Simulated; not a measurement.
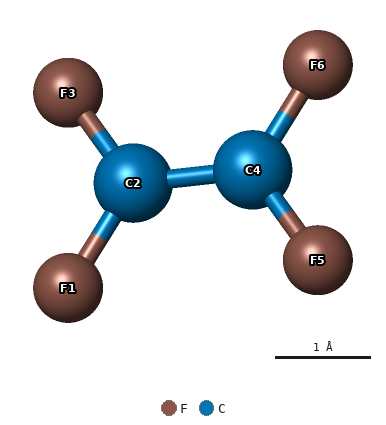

Fig. 1: The input geometry (ball-and-stick view, seen at a tilt; atoms are numbered from 1 in the order of the input). Bond lengths as drawn: C–C 1.32 Å and C–F 1.31 Å.

## Geometry relaxation of C₂F₄

C₂F₄, computed with B3LYP/def2-SVP, RKS.

The geometry comes from this level: PBE0-D4/def2-TZVP. Figures and captions count atoms from 1; the log counts them from 0 in places.

**The input**
```yaml
basis:
  gaussian: {orbitals: def2-SVP}
crystal:
  periodic: [false, false, false]
  atoms:
    - {symbol: F, position_ang: [1.169200, -1.134500, -0.708000]}
    - {symbol: C, position_ang: [0.202500, -0.640200, 0.025700]}
    - {symbol: F, position_ang: [-0.337500, -1.520600, 0.832300]}
    - {symbol: C, position_ang: [-0.188400, 0.618800, -0.041100]}
    - {symbol: F, position_ang: [0.351500, 1.499300, -0.847600]}
    - {symbol: F, position_ang: [-1.155200, 1.113100, 0.692600]}
hamiltonian: {xc: {name: B3LYP}}
relax: {}
```

Machine: 1 thread of Arm Neoverse V1, 24 GiB of memory available, shared host.

Launched with:
```bash
dft run in.yaml --threads 1 --pin off --max-ram 3480MiB --events-out events.jsonl --progress --plain --runs-dir runs
```

**The program's output**
```
The last accepted step is kept in runs//last_step.txt (removed where the run ends without a failure and the disk answers)
Functional definition: B3LYP
  name "B3LYP"
  parameter a0 = 0.2
  parameter ax = 0.72
  parameter ac = 0.81
  exchange = (1 - a0 - ax)*slater_x + ax*b88_x + a0*exact_x
  correlation = (1 - ac)*vwn_rpa_c + ac*lyp_c
895 factors; integrals over basis functions are off by at most 1.4e-4 eV
mean field evaluation 1: about -12927.9965 eV, gradient 3.2e1 eV
mean field evaluation 2: about -12927.5483 eV, gradient 3.7e1 eV
mean field evaluation 4: about -12929.4231 eV, gradient 7.1e-1 eV
mean field evaluation 8: about -12929.4720 eV, gradient 4.8e-3 eV
mean field -12929.47197974 eV, -475.1493313445 hartree, gradient 5.1e-5 eV, S^2 0.000000; 0 other end points of the search recorded, 0 dependent functions left out
the calculation of the forces begins
reference -12929.47209988 eV, -475.1493357596 hartree; 24, 24 occupied and 60, 60 virtual orbitals, 895 factors
relax step   1: F+E_penalty+E_count = -12929.47197974 eV  Δ(F+E_penalty+E_count) = +0.000e0 eV  max|allowed force component| = 4.849e-1 eV/Å  Δτ_max = 0.0000 Å  (23 SCF iters, accepted)
these checks for a lower state are left out or cut short: starts, cluster_reference, orbital_swaps, neighbouring_geometries, increment
895 factors; integrals over basis functions are off by at most 1.3e-4 eV
mean field evaluation 16: about -12929.4809 eV, gradient 1.6e-1 eV
mean field -12929.48095745 eV, -475.1496612694 hartree, gradient 1.6e-5 eV, S^2 0.000000; 0 other end points of the search recorded, 0 dependent functions left out
the calculation of the forces begins
reference -12929.48107766 eV, -475.1496656869 hartree; 24, 24 occupied and 60, 60 virtual orbitals, 895 factors
relax step   2: F+E_penalty+E_count = -12929.48095745 eV  Δ(F+E_penalty+E_count) = -8.978e-3 eV  max|allowed force component| = 9.089e-2 eV/Å  Δτ_max = 0.0072 Å  (28 SCF iters, accepted)
these checks for a lower state are left out or cut short: starts, cluster_reference, orbital_swaps, neighbouring_geometries, increment
895 factors; integrals over basis functions are off by at most 1.3e-4 eV
mean field -12929.48171854 eV, -475.1496892388 hartree, gradient 1.4e-5 eV, S^2 0.000000; 0 other end points of the search recorded, 0 dependent functions left out
the calculation of the forces begins
reference -12929.48183873 eV, -475.1496936557 hartree; 24, 24 occupied and 60, 60 virtual orbitals, 895 factors
relax step   3: F+E_penalty+E_count = -12929.48171854 eV  Δ(F+E_penalty+E_count) = -7.611e-4 eV  max|allowed force component| = 7.959e-3 eV/Å  Δτ_max = 0.0027 Å  (22 SCF iters, accepted)
895 factors; integrals over basis functions are off by at most 1.3e-4 eV
mean field evaluation 32: about -12929.4335 eV, gradient 7.0e-1 eV
```

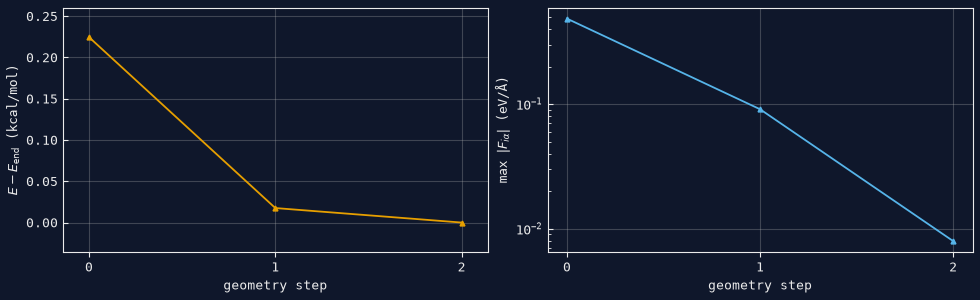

Fig. 2: Progress of the relaxation, step by step (the first geometry is step 0 here and step 1 in the log). The largest moves after the best rigid fit, 0.010 Å, are those of F1, F3, F5 and F6. By element the largest moves are F 0.010 Å, C 0.006 Å. Among the contacts that change: C2–C4 1.320 → 1.332 Å, C2–F3 1.310 → 1.316 Å. Over 2 geometry steps the energy falls by 0.22 kcal/mol. The largest force component goes from 0.48 to 0.008 eV/Å. (Atoms are counted from 1 in the order of the input.)

```
mean field -12929.48171854 eV, -475.1496892388 hartree, gradient 1.4e-5 eV, S^2 0.000000; 1 other end points of the search recorded, 0 dependent functions left out
the calculation of the forces begins
reference -12929.48183873 eV, -475.1496936557 hartree; 24, 24 occupied and 60, 60 virtual orbitals, 895 factors
Total energy: -12929.48183873 eV, -475.1496936557 hartree
Atom 0 at     1.175837    -1.140179    -0.712210 Å, force     0.003079     0.007004    -0.005260 eV/Å
Atom 1 at     0.204289    -0.646041     0.026001 Å, force     0.002353    -0.007713     0.000412 eV/Å
Atom 2 at    -0.339867    -1.528573     0.837222 Å, force    -0.006541     0.004555     0.004571 eV/Å
Atom 3 at    -0.190231     0.624671    -0.041379 Å, force    -0.002785     0.007959    -0.000190 eV/Å
Atom 4 at     0.353869     1.507247    -0.852580 Å, force     0.006811    -0.004671    -0.004732 eV/Å
Atom 5 at    -1.161798     1.118775     0.696846 Å, force    -0.002916    -0.007133     0.005198 eV/Å
Dipole moment:     0.000020    -0.000005    -0.000015 e Å
```

**Trajectory as extended XYZ (Å, eV, eV/Å), 3 frames, from step=1 to step=3**
```
6
Properties=species:S:1:pos:R:3:forces:R:3 step=1 energy=-12929.47198
F     1.1692   -1.1345   -0.7080    0.2750  -0.1050  -0.2207
C     0.2025   -0.6402    0.0257    0.1487  -0.4834   0.0265
F    -0.3375   -1.5206    0.8323   -0.1730  -0.2182   0.2365
C    -0.1884    0.6188   -0.0411   -0.1521   0.4849  -0.0241
F     0.3515    1.4993   -0.8476    0.1741   0.2185  -0.2378
F    -1.1552    1.1131    0.6926   -0.2728   0.1032   0.2195
6
Properties=species:S:1:pos:R:3:forces:R:3 step=2 energy=-12929.48096
F     1.1738   -1.1394   -0.7106    0.0909  -0.0226  -0.0771
C     0.2039   -0.6449    0.0259    0.0219  -0.0720   0.0043
F    -0.3386   -1.5270    0.8355   -0.0640  -0.0617   0.0810
C    -0.1899    0.6235   -0.0413   -0.0235   0.0729  -0.0030
F     0.3526    1.5056   -0.8508    0.0647   0.0617  -0.0816
F    -1.1598    1.1180    0.6952   -0.0899   0.0218   0.0765
6
Properties=species:S:1:pos:R:3:forces:R:3 step=3 energy=-12929.48172
F     1.1758   -1.1402   -0.7122    0.0031   0.0070  -0.0053
C     0.2043   -0.6460    0.0260    0.0024  -0.0077   0.0004
F    -0.3399   -1.5286    0.8372   -0.0065   0.0046   0.0046
C    -0.1902    0.6247   -0.0414   -0.0028   0.0080  -0.0002
F     0.3539    1.5072   -0.8526    0.0068  -0.0047  -0.0047
F    -1.1618    1.1188    0.6968   -0.0029  -0.0071   0.0052
```

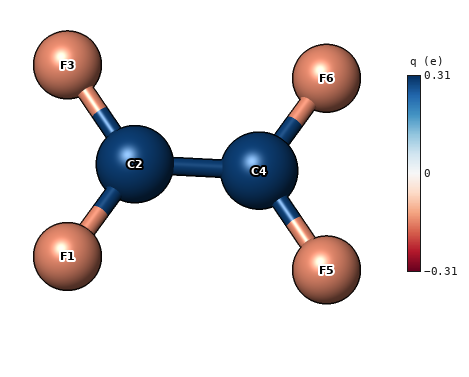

Fig. 3: Mulliken charges, as the colour of each atom (ball-and-stick view, seen at a tilt; atoms are numbered from 1 in the order of the input). By element: F −0.15 and C +0.29 e.

**Summary**

| quantity | value |
| --- | --- |
| outcome | converged |
| total energy | −475.149694 hartree |
| basis functions | 84 |
| largest force | 0.010 eV/Å |
| SCF solution under orbital rotations | stable |
| dipole moment | 0.00 D |
| wall time | 12 s |
| peak memory | 0.16 GiB |
